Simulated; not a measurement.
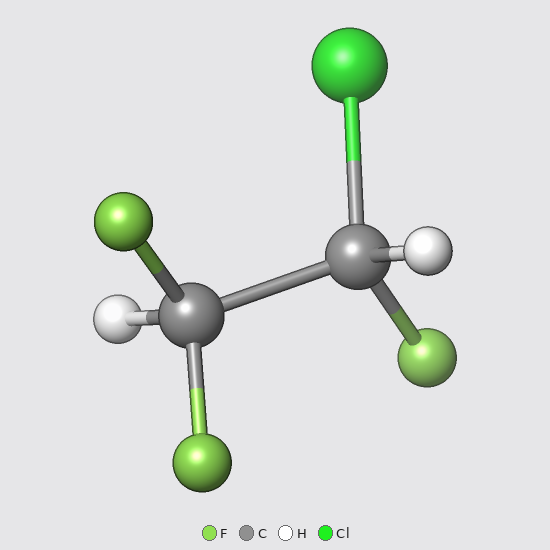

A ball-and-stick model of a molecule. Every bond is drawn as one stick, whatever its order.

Count the atoms of each element.

C₂H₂ClF₃, 8 atoms: 2 carbon, 2 hydrogen, 1 chlorine and 3 fluorine.

How many sets of symmetry-equivalent atoms are there?

8: 1 F, 1 C, 1 H, 1 Cl, 1 C, 1 F, 1 F, 1 H.

The parts below concern this one geometry. Atoms keep their numbers from picture to picture. The computed structure is the end point of a PBE0-D4/def2-TZVP optimisation.

**Geometry**

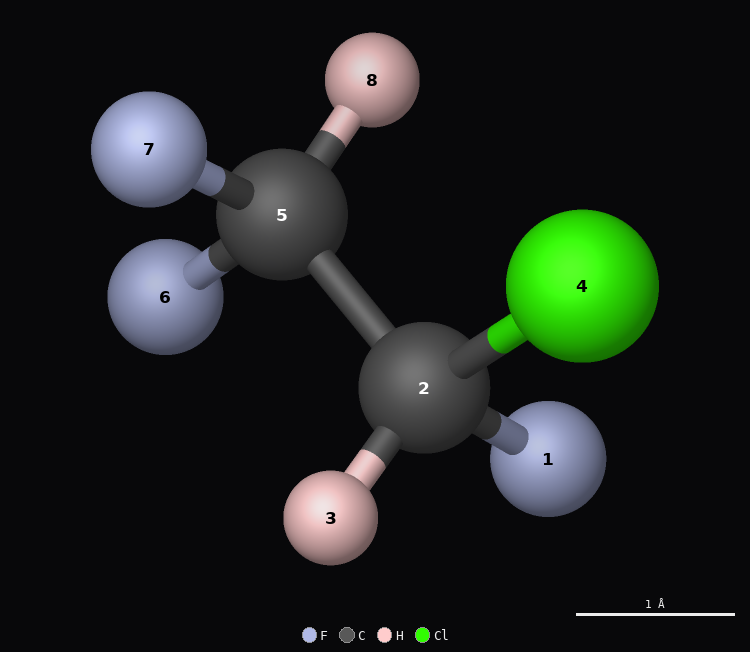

Numbered structure.

Describe the coordination of atom 2.

C2 has 4 neighbours (F1 at 1.35, H3 at 1.09, Cl4 at 1.76, C5 at 1.52 Å); the arrangement is tetrahedral.

Describe the coordination of atom 5.

C5 has 4 neighbours (C2 at 1.52, F6 at 1.35, F7 at 1.35, H8 at 1.09 Å); the arrangement is tetrahedral.

What is the dihedral angle Cl4–C2–C5–F6?

179° in size, that is anti.

**Vibrations**

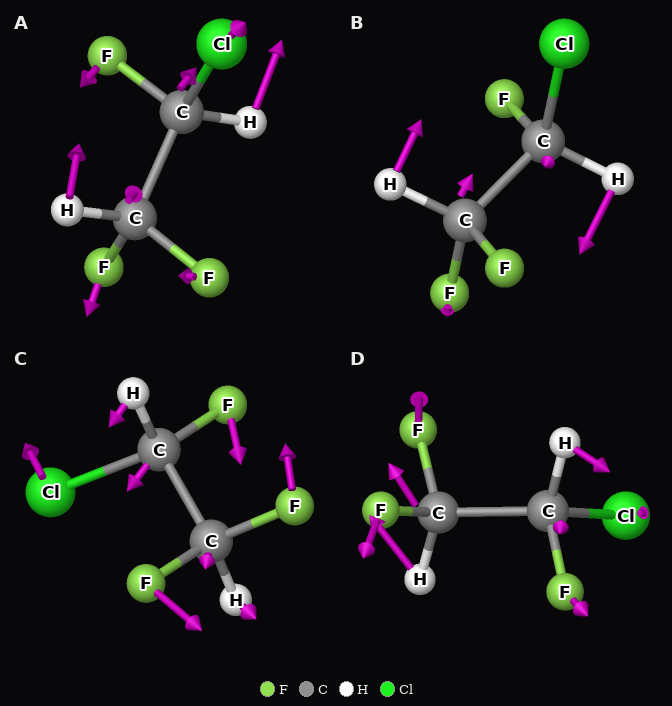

4 normal modes of one molecule or complex, as arrows. Harmonic vibrations computed with RKS PBE0-D4/def2-TZVP at a stationary point of the same level.

Match the panels to the wavenumbers 185 cm⁻¹, 418 cm⁻¹, 596 cm⁻¹, 1157 cm⁻¹.

A: 418 cm⁻¹
B: 1157 cm⁻¹
C: 185 cm⁻¹, angle bending
D: 596 cm⁻¹

**Electronic properties**

Level of theory: RKS PBE0-D4/def2-TZVP.

What is the dipole moment?

0.25 D.

What is the dispersion correction?

−12.5 kJ/mol.

**Charges**

The questions are on Mulliken charges. Method: RKS PBE0-D4/def2-TZVP.

Give the Mulliken charges atom by atom.

```tsv
atom	value (e)
F1	−0.17
C2	0.14
H3	0.13
Cl4	−0.09
C5	0.25
F6	−0.18
F7	−0.17
H8	0.09
```

**Thermal motion**

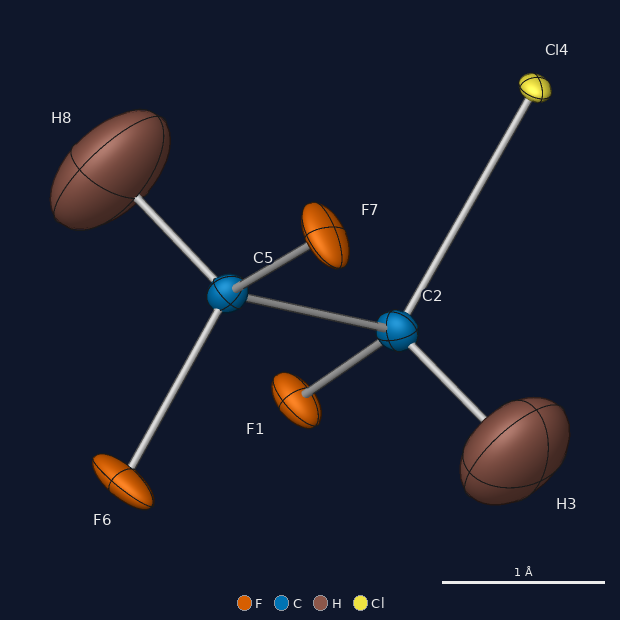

Displacement ellipsoids at the 50 % level, enlarged 2 times, from the internal vibrations of the free molecule (harmonic, no overall translation or rotation; no half-axis is drawn under 0.075 Å). Vibrations computed with RKS PBE0-D4/def2-TZVP. Temperature: 100 K.

Which atom has the largest mean-square displacement?

H8, with U_eq = 0.0150 Å².

Does H8 move more along its bond or across it?

Across it: the root-mean-square amplitude is 0.080 Å along the bond and up to 0.151 Å across, since bending and torsion are softer than stretching.

List U_eq and the three principal root-mean-square amplitudes for each kind of atom.

| atom | U_eq (Å²) | rms amplitudes (Å) |
| --- | --- | --- |
| F1 | 0.0027 | 0.037, 0.045, 0.069 |
| C2 | 0.0018 | 0.037, 0.044, 0.046 |
| H3 | 0.0135 | 0.083, 0.125, 0.134 |
| Cl4 | 0.0011 | 0.023, 0.033, 0.041 |
| C5 | 0.0016 | 0.036, 0.041, 0.044 |
| F6 | 0.0034 | 0.032, 0.045, 0.084 |
| F7 | 0.0032 | 0.031, 0.050, 0.078 |
| H8 | 0.0150 | 0.080, 0.126, 0.151 |

Mulliken values depend strongly on the basis set and can even reverse the polarity of a bond.

Wall-clock times with 8 atoms in the input: PBE0-D4/def2-TZVP, 52 s; PBE0-D4/def2-TZVP vibrational analysis, 1.7 min. They ran on 4 threads (processor not recorded). This isn't a like-for-like benchmark. The program was a development build.
